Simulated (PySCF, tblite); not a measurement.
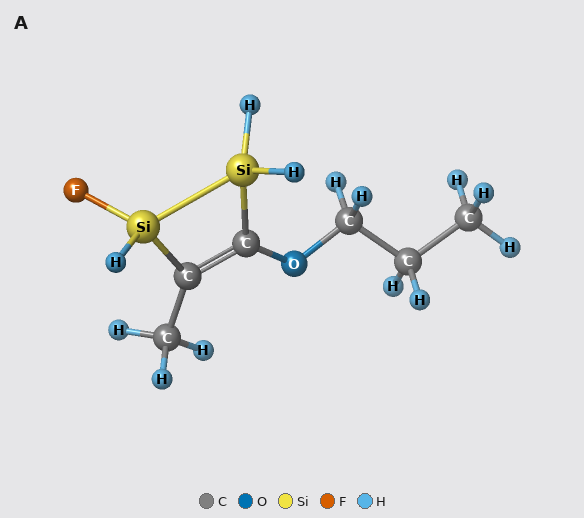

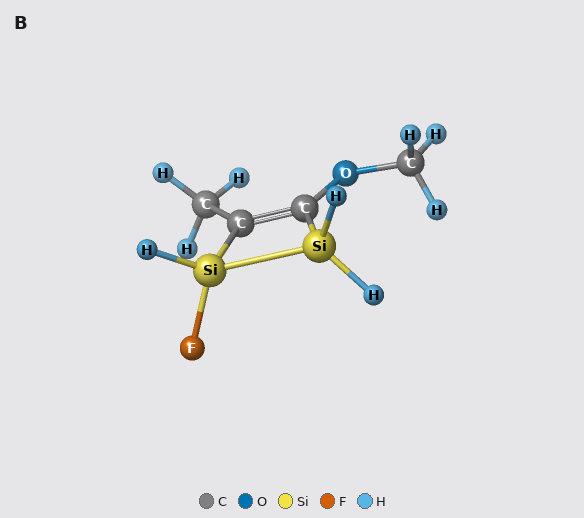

Two related species, optimised with GFN2-xTB; properties computed with PySCF 2.14.0. Both: charge 0, singlet.

Question: What are A and B?

Answer: A is C6H13FOSi2 (CCCOC1=C(C)[Si@H](F)[SiH2]1), B is C4H9FOSi2 (COC1=C(C)[Si@@H](F)[SiH2]1).

Compare them. With PBE0/pcSseg-1: dipole moment (D), HOMO–LUMO gap (eV), HOMO energy (Kohn–Sham orbital) (eV), shielding of O (ppm), Hirshfeld charge of O (e), IAO charge of O (e). With GFN2-xTB: mean O–C length (Å).

```
                            quantity      A      B
                   dipole moment (D)   2.76   2.52
                  HOMO–LUMO gap (eV)   6.57   6.53
HOMO energy (Kohn–Sham orbital) (eV)  −6.78  −6.83
                shielding of O (ppm)  163.2  194.3
           Hirshfeld charge of O (e)  −0.09  −0.10
                 IAO charge of O (e)  −0.32  −0.32
                 mean O–C length (Å)  1.382  1.381
```

Each is one conformer, and GFN2-xTB frequency runs at these geometries show minima.

The geometry is semi-empirical. Around Si such bond lengths and angles can be off by a tenth of an ångström or more and by several degrees, and values that hang on the shape move with them.

Wall time of the runs with 17 to 23 atoms in the input: PBE0/pcSseg-1 NMR shielding in PySCF (2 runs), 57 s to 1.8 min each. They ran on one thread of Arm Neoverse N1. Each time covers all that its run computed. The hosts were shared, so the times are rough.
